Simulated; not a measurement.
# Layer-resolved density of states of K(111)

The density of states of K(111), projected onto the atoms of each layer (PBE, 6 × 6 k-points in the plane). Symbols along the top name the layers, the dashed line is the Fermi level. The brightest or darkest 1 % of values share one colour.

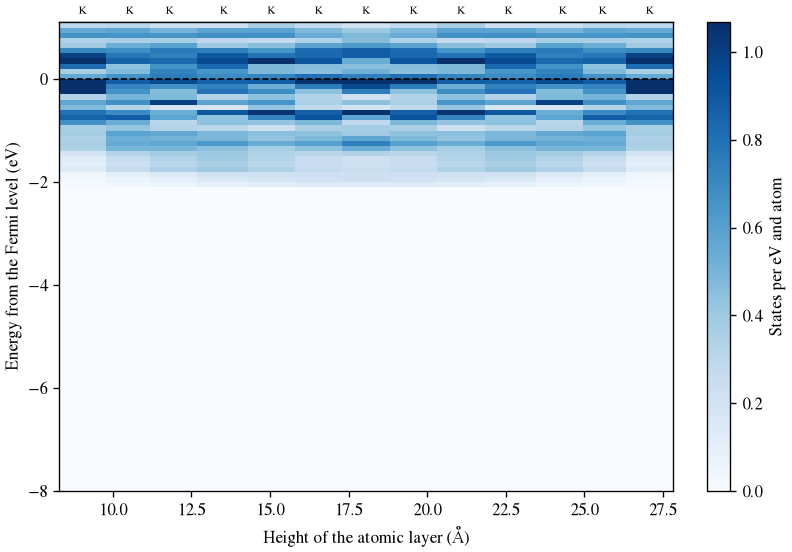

Within 1 eV of the Fermi level the lowest layer holds 0.72 states per eV and atom, the topmost 0.72 and the middle one 0.60. Of the filled states down to −8 eV, those at the surface spread less (root-mean-square width 0.47 eV) than those in the middle (0.57 eV), as atoms with fewer neighbours have narrower bands. Only some of the empty bands were computed, so the map stops below the last of them and may lack states near its top.

The run (SCF, bands and DOS, PBE, K, 13 atoms, k-mesh 6×6×1, cutoff 420 eV) took 2.6 min on 4 threads of Intel Xeon 6975P-C (Granite Rapids), shared host.
